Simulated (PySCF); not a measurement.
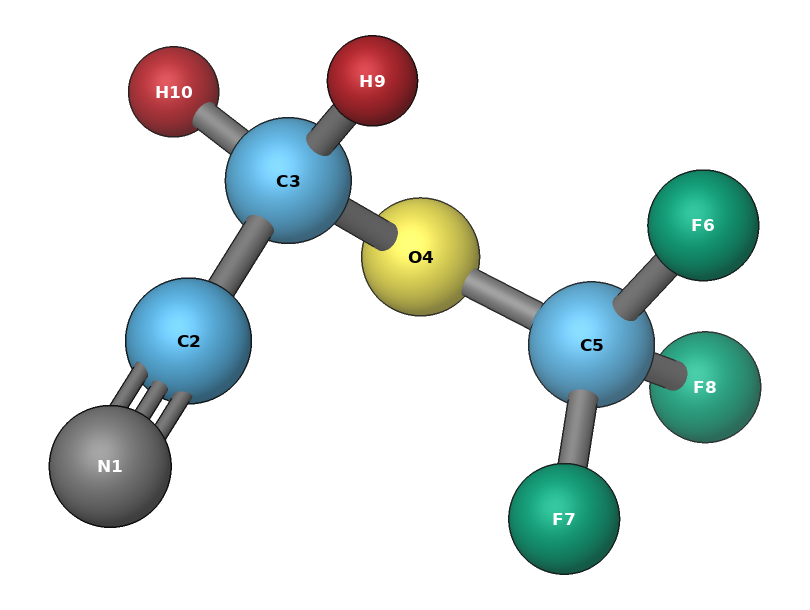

The geometry was computed by an optimisation with GFN2-xTB. No frequency run is at hand to confirm it as a minimum. Properties computed with delta-SCF UKS SCAN, pcX-2 on the ionised atom, pcseg-1 elsewhere, spin-free X2C (PySCF 2.14.0).

Give the core-electron binding energies (to vacuum) of N1 1s, C2 1s, C3 1s, O4 1s, C5 1s, F6 1s.

```tsv
atom	level	binding energy (eV)
N1	1s	406.1
C2	1s	293.2
C3	1s	295.1
O4	1s	541.3
C5	1s	300.4
F6	1s	694.6
```

The PySCF run behind this (10 atoms in its input) took 52 s on one thread (processor not recorded).
